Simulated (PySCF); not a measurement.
# C4H9NOSi (SMILES C=N[C@H]1CC[SiH2]O1): what the fields show

```xyz
16

C     2.0820    0.8005    0.9238
N     1.6889   -0.3709    0.7267
C     0.7342   -0.7092   -0.2693
C    -0.4939   -1.3351    0.4186
C    -1.4149   -0.1833    0.8173
Si   -1.0924    1.0636   -0.5881
O     0.2978    0.3572   -1.0801
H     1.7641    1.6704    0.3469
H     2.7974    0.9635    1.7170
H     1.2262   -1.4413   -0.9243
H    -0.9976   -1.9770   -0.3051
H    -0.1706   -1.9395    1.2652
H    -1.1123    0.2216    1.7833
H    -2.4427   -0.5228    0.9151
H    -2.0366    0.9897   -1.6957
H    -0.8374    2.4213   -0.1132
```

Geometry: GFN2-xTB.

Theory: PBE0/pcSseg-1, SCF density, gas phase, non-relativistic (PySCF 2.14.0).

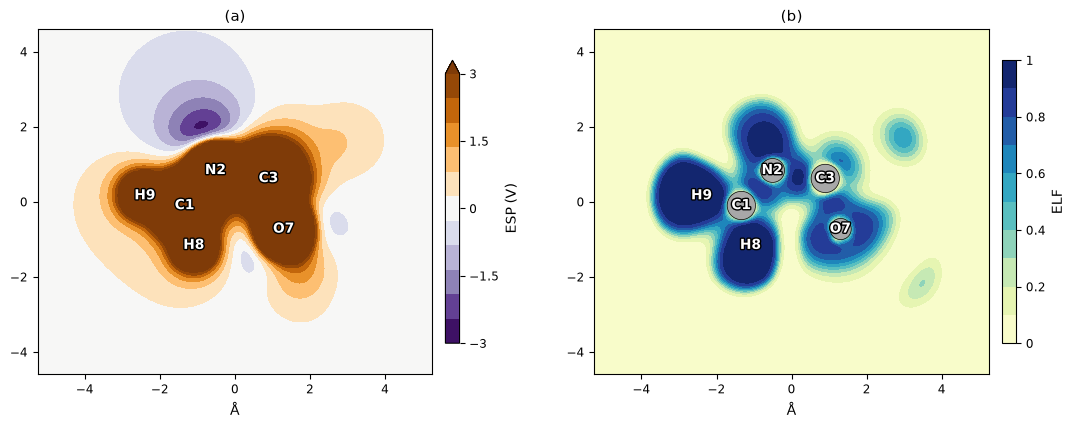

Figure 1. (a) molecular electrostatic potential; (b) electron localisation function on the plane of atoms N2, C3 and O7. Grey discs cover the atomic cores in the ELF map.

> What does the map show?

The plane passes through C, N, O and H nuclei. C–N (1.25 Å): the ELF peaks at about 0.90 between the atoms (a short, multiple covalent bond). C–O (1.41 Å): the ELF peaks at about 0.85 between the atoms (a shared but strongly polarised pair). C–H (1.08 Å): the ELF climbs to about 1 towards the hydrogen, as it does in any bond to H; a covalent bond by its length. C–N (1.42 Å): the ELF peaks at about 0.95 between the atoms (a covalent bond). The ELF also peaks beside O7 and N2, away from the bonds: lone-pair regions. In this plane, outside the dense part of the molecule, the potential is most negative (−2.6 V) near N2.

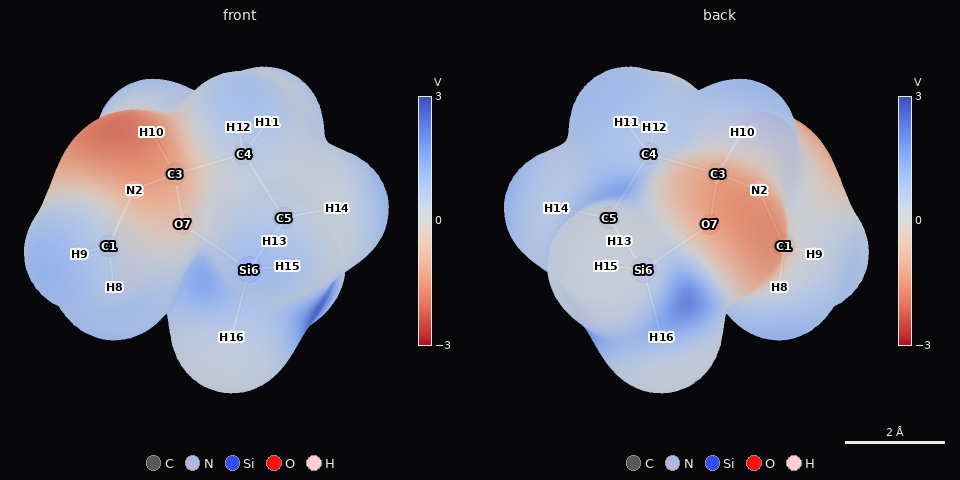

Figure 2. The molecular electrostatic potential painted on the density surface at 0.004 e/bohr³, seen from the front and from behind; the colour scale runs from red (negative) to blue (positive).

> Where is the surface potential most negative and most positive?

The most negative region (about −1.9 V) lies over N2, the most positive (about +2.4 V) over Si6. N2 is a likely acceptor of a hydrogen bond.

> How polar is the molecule by this calculation?

Its dipole moment is 1.37 D.

Time and hardware: the PBE0/pcSseg-1 NMR shielding run behind this (16 atoms in its input) took 1.7 min of wall time on one thread of Intel Xeon at 2.5 GHz, with a peak memory of 0.77 GiB. The host was shared with other jobs, which can slow a run.
